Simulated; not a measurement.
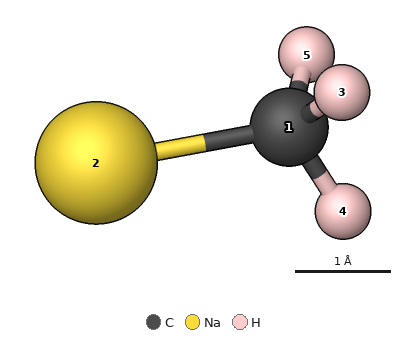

The starting structure (ball-and-stick view, seen at a tilt; atoms are numbered from 1 in the order of the input). Sticks mark near contacts.

CH3Na: molecular dynamics (part 1 of 3)

- system: CH3Na
- method: UKS B3LYP/STO-3G

It belongs to a series of runs on one base structure; here: dynamics from the start. Figures and captions count atoms from 1; the log counts them from 0 in places.

### Input
```yaml
crystal:
  periodic: [false, false, false]
  atoms:
    - { symbol: C, position_ang: [-0.061365, -0.04868, -0.135154] }
    - { symbol: Na, position_ang: [0.936542, 0.425494, 1.646407] }
    - { symbol: H, position_ang: [-0.017332, -1.120578, -0.403807] }
    - { symbol: H, position_ang: [-1.140544, 0.192337, -0.124313] }
    - { symbol: H, position_ang: [0.332599, 0.477727, -1.024433] }
magnetization:
  spin_polarized: true
basis:
  gaussian: { orbitals: STO-3G }
hamiltonian:
  xc: b3lyp
md:
  timestep: 0.5
  n_steps: 250
  ensemble: nvt_nose_hoover
  temperature: 2000.0
  initial_velocities: maxwell_boltzmann
  seed: 649049
  nose_hoover: { tau: 50.0, chain_length: 3 }
```

Command:
```bash
dft run input.yaml --threads 1 --pin off --max-ram 2048MiB --backend cpu --events-out ev --progress --plain --runs-dir out
```

### What the program printed
```
Engine: dft, x86_64-unknown-linux-gnu
Functional definition: B3LYP
  parameter a0 = 0.2
  parameter ax = 0.72
  parameter ac = 0.81
  exchange = (1 - a0 - ax)*slater_x + ax*b88_x + a0*exact_x
  correlation = (1 - ac)*vwn_rpa_c + ac*lyp_c
204 factors; integrals over basis functions are off by at most 4.2e-5 eV
mean field evaluation 1: about -5431.0895 eV, gradient 1.6e1 eV
mean field evaluation 2: about -5430.3269 eV, gradient 1.9e1 eV
mean field evaluation 4: about -5432.6077 eV, gradient 3.0e-1 eV
mean field evaluation 8: about -5432.5790 eV, gradient 1.1e-3 eV
mean field -5432.57896232 eV, -199.6435945310 hartree, gradient 8.6e-6 eV, S^2 0.000000; 0 other end points of the search recorded, 0 dependent functions left out
the calculation of the forces begins
reference -5432.57909852 eV, -199.6435995361 hartree; 10, 10 occupied and 7, 7 virtual orbitals, 204 factors
md step     0: t =     0.00 fs  T =  2000.0 K  F+E_penalty+E_count = -5432.57896232 eV  E_kin = 0.775560 eV  conserved = -5431.80340233 eV  (19 SCF iters)
these checks for a lower state are left out or cut short: starts, cluster_reference, orbital_swaps, neighbouring_geometries, increment
204 factors; integrals over basis functions are off by at most 4.1e-5 eV
mean field evaluation 16: about -5432.5467 eV, gradient 8.4e-4 eV
mean field -5432.54672117 eV, -199.6424096905 hartree, gradient 1.6e-5 eV, S^2 0.000000; 0 other end points of the search recorded, 0 dependent functions left out
the calculation of the forces begins
reference -5432.54685728 eV, -199.6424146925 hartree; 10, 10 occupied and 7, 7 virtual orbitals, 204 factors
md step     1: t =     0.50 fs  T =  1917.8 K  F+E_penalty+E_count = -5432.54672117 eV  E_kin = 0.743684 eV  conserved = -5431.80303793 eV  (24 SCF iters)
[... from here on the SCF iterations and repeated set-up lines of each step are left out, up to the last step ...]
md step     2: t =     1.00 fs  T =  1698.0 K  F+E_penalty+E_count = -5432.45940495 eV  E_kin = 0.658450 eV  conserved = -5431.80096329 eV  (24 SCF iters)
md step     3: t =     1.50 fs  T =  1422.8 K  F+E_penalty+E_count = -5432.34967592 eV  E_kin = 0.551752 eV  conserved = -5431.79795644 eV  (24 SCF iters)
md step     4: t =     2.00 fs  T =  1203.7 K  F+E_penalty+E_count = -5432.26263767 eV  E_kin = 0.466778 eV  conserved = -5431.79594261 eV  (24 SCF iters)
md step     5: t =     2.50 fs  T =  1113.6 K  F+E_penalty+E_count = -5432.22802771 eV  E_kin = 0.431841 eV  conserved = -5431.79634871 eV  (23 SCF iters)
md step     6: t =     3.00 fs  T =  1139.7 K  F+E_penalty+E_count = -5432.24020933 eV  E_kin = 0.441942 eV  conserved = -5431.79854503 eV  (24 SCF iters)
md step     7: t =     3.50 fs  T =  1202.7 K  F+E_penalty+E_count = -5432.26663379 eV  E_kin = 0.466394 eV  conserved = -5431.80067636 eV  (24 SCF iters)
md step     8: t =     4.00 fs  T =  1220.2 K  F+E_penalty+E_count = -5432.27408946 eV  E_kin = 0.473175 eV  conserved = -5431.80155355 eV  (24 SCF iters)
md step     9: t =     4.50 fs  T =  1152.0 K  F+E_penalty+E_count = -5432.24701234 eV  E_kin = 0.446705 eV  conserved = -5431.80118057 eV  (24 SCF iters)
md step    10: t =     5.00 fs  T =  1005.7 K  F+E_penalty+E_count = -5432.18896087 eV  E_kin = 0.389976 eV  conserved = -5431.80010645 eV  (24 SCF iters)
md step    11: t =     5.50 fs  T =   819.3 K  F+E_penalty+E_count = -5432.11519356 eV  E_kin = 0.317724 eV  conserved = -5431.79883698 eV  (24 SCF iters)
md step    12: t =     6.00 fs  T =   641.7 K  F+E_penalty+E_count = -5432.04492131 eV  E_kin = 0.248824 eV  conserved = -5431.79769478 eV  (20 SCF iters)
md step    13: t =     6.50 fs  T =   517.8 K  F+E_penalty+E_count = -5431.99589729 eV  E_kin = 0.200811 eV  conserved = -5431.79689677 eV  (20 SCF iters)
md step    14: t =     7.00 fs  T =   479.8 K  F+E_penalty+E_count = -5431.98064914 eV  E_kin = 0.186063 eV  conserved = -5431.79660918 eV  (20 SCF iters)
md step    15: t =     7.50 fs  T =   539.1 K  F+E_penalty+E_count = -5432.00369606 eV  E_kin = 0.209048 eV  conserved = -5431.79691956 eV  (19 SCF iters)
md step    16: t =     8.00 fs  T =   683.3 K  F+E_penalty+E_count = -5432.06016177 eV  E_kin = 0.264979 eV  conserved = -5431.79778703 eV  (20 SCF iters)
md step    17: t =     8.50 fs  T =   878.0 K  F+E_penalty+E_count = -5432.13645041 eV  E_kin = 0.340471 eV  conserved = -5431.79904869 eV  (19 SCF iters)
md step    18: t =     9.00 fs  T =  1073.1 K  F+E_penalty+E_count = -5432.21289794 eV  E_kin = 0.416127 eV  conserved = -5431.80046511 eV  (24 SCF iters)
md step    19: t =     9.50 fs  T =  1213.3 K  F+E_penalty+E_count = -5432.26775986 eV  E_kin = 0.470498 eV  conserved = -5431.80172953 eV  (24 SCF iters)
md step    20: t =    10.00 fs  T =  1251.4 K  F+E_penalty+E_count = -5432.28234378 eV  E_kin = 0.485261 eV  conserved = -5431.80242389 eV  (24 SCF iters)
md step    21: t =    10.50 fs  T =  1165.2 K  F+E_penalty+E_count = -5432.24766742 eV  E_kin = 0.451849 eV  conserved = -5431.80205353 eV  (24 SCF iters)
md step    22: t =    11.00 fs  T =   975.7 K  F+E_penalty+E_count = -5432.17167585 eV  E_kin = 0.378371 eV  conserved = -5431.80036782 eV  (24 SCF iters)
md step    23: t =    11.50 fs  T =   752.6 K  F+E_penalty+E_count = -5432.08199381 eV  E_kin = 0.291841 eV  conserved = -5431.79791966 eV  (24 SCF iters)
md step    24: t =    12.00 fs  T =   590.0 K  F+E_penalty+E_count = -5432.01660333 eV  E_kin = 0.228799 eV  conserved = -5431.79615131 eV  (24 SCF iters)
md step    25: t =    12.50 fs  T =   554.4 K  F+E_penalty+E_count = -5432.00240499 eV  E_kin = 0.214977 eV  conserved = -5431.79630276 eV  (23 SCF iters)
md step    26: t =    13.00 fs  T =   641.5 K  F+E_penalty+E_count = -5432.03742858 eV  E_kin = 0.248763 eV  conserved = -5431.79812680 eV  (23 SCF iters)
md step    27: t =    13.50 fs  T =   784.2 K  F+E_penalty+E_count = -5432.09410743 eV  E_kin = 0.304103 eV  conserved = -5431.80020450 eV  (24 SCF iters)
md step    28: t =    14.00 fs  T =   900.8 K  F+E_penalty+E_count = -5432.13956551 eV  E_kin = 0.349307 eV  conserved = -5431.80137289 eV  (24 SCF iters)
md step    29: t =    14.50 fs  T =   939.0 K  F+E_penalty+E_count = -5432.15339682 eV  E_kin = 0.364144 eV  conserved = -5431.80140749 eV  (24 SCF iters)
md step    30: t =    15.00 fs  T =   889.5 K  F+E_penalty+E_count = -5432.13235669 eV  E_kin = 0.344915 eV  conserved = -5431.80067153 eV  (24 SCF iters)
md step    31: t =    15.50 fs  T =   774.8 K  F+E_penalty+E_count = -5432.08581139 eV  E_kin = 0.300448 eV  conserved = -5431.79960927 eV  (24 SCF iters)
md step    32: t =    16.00 fs  T =   633.8 K  F+E_penalty+E_count = -5432.02915068 eV  E_kin = 0.245756 eV  conserved = -5431.79853689 eV  (25 SCF iters)
md step    33: t =    16.50 fs  T =   507.7 K  F+E_penalty+E_count = -5431.97864275 eV  E_kin = 0.196888 eV  conserved = -5431.79765643 eV  (20 SCF iters)
md step    34: t =    17.00 fs  T =   431.7 K  F+E_penalty+E_count = -5431.94794869 eV  E_kin = 0.167400 eV  conserved = -5431.79710359 eV  (20 SCF iters)
md step    35: t =    17.50 fs  T =   428.0 K  F+E_penalty+E_count = -5431.94575683 eV  E_kin = 0.165982 eV  conserved = -5431.79695616 eV  (18 SCF iters)
md step    36: t =    18.00 fs  T =   503.1 K  F+E_penalty+E_count = -5431.97443390 eV  E_kin = 0.195106 eV  conserved = -5431.79721932 eV  (18 SCF iters)
md step    37: t =    18.50 fs  T =   646.9 K  F+E_penalty+E_count = -5432.02987628 eV  E_kin = 0.250850 eV  conserved = -5431.79783090 eV  (19 SCF iters)
md step    38: t =    19.00 fs  T =   835.0 K  F+E_penalty+E_count = -5432.10246768 eV  E_kin = 0.323797 eV  conserved = -5431.79869477 eV  (20 SCF iters)
md step    39: t =    19.50 fs  T =  1033.0 K  F+E_penalty+E_count = -5432.17866381 eV  E_kin = 0.400566 eV  conserved = -5431.79970682 eV  (24 SCF iters)
md step    40: t =    20.00 fs  T =  1200.8 K  F+E_penalty+E_count = -5432.24284201 eV  E_kin = 0.465662 eV  conserved = -5431.80073221 eV  (24 SCF iters)
md step    41: t =    20.50 fs  T =  1299.7 K  F+E_penalty+E_count = -5432.27973990 eV  E_kin = 0.503981 eV  conserved = -5431.80153286 eV  (24 SCF iters)
md step    42: t =    21.00 fs  T =  1302.0 K  F+E_penalty+E_count = -5432.27846302 eV  E_kin = 0.504883 eV  conserved = -5431.80171026 eV  (24 SCF iters)
md step    43: t =    21.50 fs  T =  1207.5 K  F+E_penalty+E_count = -5432.23862847 eV  E_kin = 0.468256 eV  conserved = -5431.80081829 eV  (24 SCF iters)
md step    44: t =    22.00 fs  T =  1058.1 K  F+E_penalty+E_count = -5432.17654377 eV  E_kin = 0.410327 eV  conserved = -5431.79879649 eV  (24 SCF iters)
md step    45: t =    22.50 fs  T =   935.9 K  F+E_penalty+E_count = -5432.12491064 eV  E_kin = 0.362910 eV  conserved = -5431.79650259 eV  (24 SCF iters)
md step    46: t =    23.00 fs  T =   928.1 K  F+E_penalty+E_count = -5432.11906690 eV  E_kin = 0.359904 eV  conserved = -5431.79550649 eV  (24 SCF iters)
md step    47: t =    23.50 fs  T =  1071.6 K  F+E_penalty+E_count = -5432.17391349 eV  E_kin = 0.415559 eV  conserved = -5431.79672361 eV  (24 SCF iters)
md step    48: t =    24.00 fs  T =  1321.3 K  F+E_penalty+E_count = -5432.27088657 eV  E_kin = 0.512368 eV  conserved = -5431.79936547 eV  (24 SCF iters)
md step    49: t =    24.50 fs  T =  1576.6 K  F+E_penalty+E_count = -5432.36919520 eV  E_kin = 0.611364 eV  conserved = -5431.80172728 eV  (24 SCF iters)
md step    50: t =    25.00 fs  T =  1742.1 K  F+E_penalty+E_count = -5432.43079451 eV  E_kin = 0.675536 eV  conserved = -5431.80268921 eV  (25 SCF iters)
md step    51: t =    25.50 fs  T =  1771.8 K  F+E_penalty+E_count = -5432.43804141 eV  E_kin = 0.687066 eV  conserved = -5431.80218434 eV  (24 SCF iters)
md step    52: t =    26.00 fs  T =  1676.9 K  F+E_penalty+E_count = -5432.39605775 eV  E_kin = 0.650250 eV  conserved = -5431.80075620 eV  (20 SCF iters)
md step    53: t =    26.50 fs  T =  1507.3 K  F+E_penalty+E_count = -5432.32514128 eV  E_kin = 0.584495 eV  conserved = -5431.79908266 eV  (24 SCF iters)
md step    54: t =    27.00 fs  T =  1326.0 K  F+E_penalty+E_count = -5432.25035293 eV  E_kin = 0.514202 eV  conserved = -5431.79773217 eV  (25 SCF iters)
md step    55: t =    27.50 fs  T =  1185.8 K  F+E_penalty+E_count = -5432.19244529 eV  E_kin = 0.459825 eV  conserved = -5431.79703515 eV  (25 SCF iters)
md step    56: t =    28.00 fs  T =  1115.2 K  F+E_penalty+E_count = -5432.16240916 eV  E_kin = 0.432445 eV  conserved = -5431.79702188 eV  (19 SCF iters)
md step    57: t =    28.50 fs  T =  1116.1 K  F+E_penalty+E_count = -5432.16063977 eV  E_kin = 0.432817 eV  conserved = -5431.79749430 eV  (20 SCF iters)
md step    58: t =    29.00 fs  T =  1170.5 K  F+E_penalty+E_count = -5432.17968767 eV  E_kin = 0.453880 eV  conserved = -5431.79820781 eV  (24 SCF iters)
md step    59: t =    29.50 fs  T =  1248.9 K  F+E_penalty+E_count = -5432.20797606 eV  E_kin = 0.484306 eV  conserved = -5431.79901085 eV  (25 SCF iters)
md step    60: t =    30.00 fs  T =  1317.9 K  F+E_penalty+E_count = -5432.23239916 eV  E_kin = 0.511075 eV  conserved = -5431.79983691 eV  (25 SCF iters)
md step    61: t =    30.50 fs  T =  1343.8 K  F+E_penalty+E_count = -5432.23982988 eV  E_kin = 0.521114 eV  conserved = -5431.80056770 eV  (25 SCF iters)
md step    62: t =    31.00 fs  T =  1299.0 K  F+E_penalty+E_count = -5432.21941168 eV  E_kin = 0.503743 eV  conserved = -5431.80088690 eV  (25 SCF iters)
md step    63: t =    31.50 fs  T =  1175.1 K  F+E_penalty+E_count = -5432.16757712 eV  E_kin = 0.455691 eV  conserved = -5431.80030453 eV  (25 SCF iters)
md step    64: t =    32.00 fs  T =   999.9 K  F+E_penalty+E_count = -5432.09502535 eV  E_kin = 0.387748 eV  conserved = -5431.79855751 eV  (24 SCF iters)
md step    65: t =    32.50 fs  T =   843.3 K  F+E_penalty+E_count = -5432.02953431 eV  E_kin = 0.327018 eV  conserved = -5431.79626867 eV  (25 SCF iters)
md step    66: t =    33.00 fs  T =   790.9 K  F+E_penalty+E_count = -5432.00570378 eV  E_kin = 0.306697 eV  conserved = -5431.79499841 eV  (24 SCF iters)
md step    67: t =    33.50 fs  T =   888.7 K  F+E_penalty+E_count = -5432.04221777 eV  E_kin = 0.344632 eV  conserved = -5431.79592940 eV  (24 SCF iters)
md step    68: t =    34.00 fs  T =  1103.7 K  F+E_penalty+E_count = -5432.12528914 eV  E_kin = 0.427987 eV  conserved = -5431.79849277 eV  (23 SCF iters)
md step    69: t =    34.50 fs  T =  1342.0 K  F+E_penalty+E_count = -5432.21659937 eV  E_kin = 0.520397 eV  conserved = -5431.80094640 eV  (21 SCF iters)
md step    70: t =    35.00 fs  T =  1508.7 K  F+E_penalty+E_count = -5432.27813406 eV  E_kin = 0.585030 eV  conserved = -5431.80204729 eV  (24 SCF iters)
md step    71: t =    35.50 fs  T =  1554.7 K  F+E_penalty+E_count = -5432.29108267 eV  E_kin = 0.602893 eV  conserved = -5431.80169720 eV  (24 SCF iters)
md step    72: t =    36.00 fs  T =  1485.9 K  F+E_penalty+E_count = -5432.25857150 eV  E_kin = 0.576184 eV  conserved = -5431.80047466 eV  (24 SCF iters)
md step    73: t =    36.50 fs  T =  1343.7 K  F+E_penalty+E_count = -5432.19772968 eV  E_kin = 0.521060 eV  conserved = -5431.79906776 eV  (25 SCF iters)
md step    74: t =    37.00 fs  T =  1180.2 K  F+E_penalty+E_count = -5432.12934414 eV  E_kin = 0.457651 eV  conserved = -5431.79798731 eV  (25 SCF iters)
md step    75: t =    37.50 fs  T =  1037.1 K  F+E_penalty+E_count = -5432.06984527 eV  E_kin = 0.402160 eV  conserved = -5431.79745424 eV  (24 SCF iters)
md step    76: t =    38.00 fs  T =   936.4 K  F+E_penalty+E_count = -5432.02760551 eV  E_kin = 0.363116 eV  conserved = -5431.79740259 eV  (25 SCF iters)
md step    77: t =    38.50 fs  T =   881.5 K  F+E_penalty+E_count = -5432.00358658 eV  E_kin = 0.341835 eV  conserved = -5431.79761285 eV  (24 SCF iters)
md step    78: t =    39.00 fs  T =   864.6 K  F+E_penalty+E_count = -5431.99443050 eV  E_kin = 0.335281 eV  conserved = -5431.79789455 eV  (25 SCF iters)
md step    79: t =    39.50 fs  T =   873.7 K  F+E_penalty+E_count = -5431.99532451 eV  E_kin = 0.338800 eV  conserved = -5431.79819198 eV  (25 SCF iters)
md step    80: t =    40.00 fs  T =   895.3 K  F+E_penalty+E_count = -5432.00103239 eV  E_kin = 0.347163 eV  conserved = -5431.79856325 eV  (25 SCF iters)
md step    81: t =    40.50 fs  T =   913.0 K  F+E_penalty+E_count = -5432.00530103 eV  E_kin = 0.354061 eV  conserved = -5431.79908125 eV  (25 SCF iters)
md step    82: t =    41.00 fs  T =   906.3 K  F+E_penalty+E_count = -5432.00008956 eV  E_kin = 0.351439 eV  conserved = -5431.79971140 eV  (26 SCF iters)
md step    83: t =    41.50 fs  T =   852.3 K  F+E_penalty+E_count = -5431.97647112 eV  E_kin = 0.330494 eV  conserved = -5431.80020218 eV  (25 SCF iters)
md step    84: t =    42.00 fs  T =   737.1 K  F+E_penalty+E_count = -5431.92876845 eV  E_kin = 0.285838 eV  conserved = -5431.80006325 eV  (25 SCF iters)
md step    85: t =    42.50 fs  T =   574.4 K  F+E_penalty+E_count = -5431.86194520 eV  E_kin = 0.222727 eV  conserved = -5431.79879374 eV  (24 SCF iters)
md step    86: t =    43.00 fs  T =   421.1 K  F+E_penalty+E_count = -5431.79834104 eV  E_kin = 0.163311 eV  conserved = -5431.79649442 eV  (21 SCF iters)
md step    87: t =    43.50 fs  T =   369.4 K  F+E_penalty+E_count = -5431.77468414 eV  E_kin = 0.143238 eV  conserved = -5431.79444191 eV  (25 SCF iters)
md step    88: t =    44.00 fs  T =   496.4 K  F+E_penalty+E_count = -5431.82224568 eV  E_kin = 0.192480 eV  conserved = -5431.79447387 eV  (24 SCF iters)
md step    89: t =    44.50 fs  T =   800.7 K  F+E_penalty+E_count = -5431.94027887 eV  E_kin = 0.310509 eV  conserved = -5431.79709051 eV  (24 SCF iters)
md step    90: t =    45.00 fs  T =  1185.9 K  F+E_penalty+E_count = -5432.08913603 eV  E_kin = 0.459883 eV  conserved = -5431.80063645 eV  (24 SCF iters)
md step    91: t =    45.50 fs  T =  1516.4 K  F+E_penalty+E_count = -5432.21394292 eV  E_kin = 0.588012 eV  conserved = -5431.80290372 eV  (24 SCF iters)
md step    92: t =    46.00 fs  T =  1696.5 K  F+E_penalty+E_count = -5432.27714745 eV  E_kin = 0.657867 eV  conserved = -5431.80295624 eV  (24 SCF iters)
md step    93: t =    46.50 fs  T =  1710.6 K  F+E_penalty+E_count = -5432.27382637 eV  E_kin = 0.663327 eV  conserved = -5431.80132947 eV  (24 SCF iters)
md step    94: t =    47.00 fs  T =  1608.6 K  F+E_penalty+E_count = -5432.22514449 eV  E_kin = 0.623764 eV  conserved = -5431.79922554 eV  (24 SCF iters)
md step    95: t =    47.50 fs  T =  1463.7 K  F+E_penalty+E_count = -5432.16090618 eV  E_kin = 0.567612 eV  conserved = -5431.79767701 eV  (24 SCF iters)
md step    96: t =    48.00 fs  T =  1333.8 K  F+E_penalty+E_count = -5432.10386926 eV  E_kin = 0.517203 eV  conserved = -5431.79705029 eV  (25 SCF iters)
md step    97: t =    48.50 fs  T =  1244.2 K  F+E_penalty+E_count = -5432.06358635 eV  E_kin = 0.482489 eV  conserved = -5431.79706182 eV  (25 SCF iters)
md step    98: t =    49.00 fs  T =  1196.5 K  F+E_penalty+E_count = -5432.03987872 eV  E_kin = 0.463960 eV  conserved = -5431.79721704 eV  (25 SCF iters)
md step    99: t =    49.50 fs  T =  1184.1 K  F+E_penalty+E_count = -5432.02984556 eV  E_kin = 0.459158 eV  conserved = -5431.79723934 eV  (25 SCF iters)
md step   100: t =    50.00 fs  T =  1203.8 K  F+E_penalty+E_count = -5432.03212338 eV  E_kin = 0.466815 eV  conserved = -5431.79718113 eV  (25 SCF iters)
md step   101: t =    50.50 fs  T =  1254.7 K  F+E_penalty+E_count = -5432.04644266 eV  E_kin = 0.486561 eV  conserved = -5431.79728332 eV  (25 SCF iters)
md step   102: t =    51.00 fs  T =  1330.1 K  F+E_penalty+E_count = -5432.07030236 eV  E_kin = 0.515789 eV  conserved = -5431.79777872 eV  (25 SCF iters)
md step   103: t =    51.50 fs  T =  1409.4 K  F+E_penalty+E_count = -5432.09573242 eV  E_kin = 0.546546 eV  conserved = -5431.79871351 eV  (25 SCF iters)
md step   104: t =    52.00 fs  T =  1457.8 K  F+E_penalty+E_count = -5432.10897493 eV  E_kin = 0.565321 eV  conserved = -5431.79978010 eV  (22 SCF iters)
md step   105: t =    52.50 fs  T =  1439.5 K  F+E_penalty+E_count = -5432.09560075 eV  E_kin = 0.558212 eV  conserved = -5431.80022515 eV  (24 SCF iters)
md step   106: t =    53.00 fs  T =  1346.4 K  F+E_penalty+E_count = -5432.05193775 eV  E_kin = 0.522119 eV  conserved = -5431.79914805 eV  (24 SCF iters)
md step   107: t =    53.50 fs  T =  1228.4 K  F+E_penalty+E_count = -5431.99748297 eV  E_kin = 0.476334 eV  conserved = -5431.79651929 eV  (24 SCF iters)
md step   108: t =    54.00 fs  T =  1186.7 K  F+E_penalty+E_count = -5431.97327930 eV  E_kin = 0.460175 eV  conserved = -5431.79418105 eV  (23 SCF iters)
md step   109: t =    54.50 fs  T =  1305.8 K  F+E_penalty+E_count = -5432.01401219 eV  E_kin = 0.506361 eV  conserved = -5431.79466016 eV  (24 SCF iters)
md step   110: t =    55.00 fs  T =  1568.7 K  F+E_penalty+E_count = -5432.11247887 eV  E_kin = 0.608327 eV  conserved = -5431.79804198 eV  (24 SCF iters)
md step   111: t =    55.50 fs  T =  1854.7 K  F+E_penalty+E_count = -5432.21857827 eV  E_kin = 0.719198 eV  conserved = -5431.80149693 eV  (24 SCF iters)
md step   112: t =    56.00 fs  T =  2032.5 K  F+E_penalty+E_count = -5432.27911194 eV  E_kin = 0.788149 eV  conserved = -5431.80243318 eV  (24 SCF iters)
md step   113: t =    56.50 fs  T =  2054.7 K  F+E_penalty+E_count = -5432.27618208 eV  E_kin = 0.796781 eV  conserved = -5431.80070370 eV  (24 SCF iters)
md step   114: t =    57.00 fs  T =  1971.2 K  F+E_penalty+E_count = -5432.23146611 eV  E_kin = 0.764377 eV  conserved = -5431.79807048 eV  (24 SCF iters)
md step   115: t =    57.50 fs  T =  1870.3 K  F+E_penalty+E_count = -5432.18155332 eV  E_kin = 0.725278 eV  conserved = -5431.79648711 eV  (24 SCF iters)
md step   116: t =    58.00 fs  T =  1809.5 K  F+E_penalty+E_count = -5432.14921115 eV  E_kin = 0.701677 eV  conserved = -5431.79658868 eV  (24 SCF iters)
md step   117: t =    58.50 fs  T =  1787.5 K  F+E_penalty+E_count = -5432.13297504 eV  E_kin = 0.693146 eV  conserved = -5431.79752922 eV  (24 SCF iters)
md step   118: t =    59.00 fs  T =  1769.7 K  F+E_penalty+E_count = -5432.11816390 eV  E_kin = 0.686258 eV  conserved = -5431.79815731 eV  (25 SCF iters)
md step   119: t =    59.50 fs  T =  1728.1 K  F+E_penalty+E_count = -5432.09349162 eV  E_kin = 0.670128 eV  conserved = -5431.79802596 eV  (25 SCF iters)
md step   120: t =    60.00 fs  T =  1660.6 K  F+E_penalty+E_count = -5432.05851496 eV  E_kin = 0.643929 eV  conserved = -5431.79739814 eV  (25 SCF iters)
md step   121: t =    60.50 fs  T =  1584.7 K  F+E_penalty+E_count = -5432.02064925 eV  E_kin = 0.614502 eV  conserved = -5431.79676685 eV  (24 SCF iters)
md step   122: t =    61.00 fs  T =  1520.8 K  F+E_penalty+E_count = -5431.98815234 eV  E_kin = 0.589747 eV  conserved = -5431.79650368 eV  (25 SCF iters)
```

Time and hardware: the B3LYP/STO-3G dynamics run behind this (5 atoms in its input) needed 1.7 min of wall time on one thread (processor not recorded). The program was a development build.
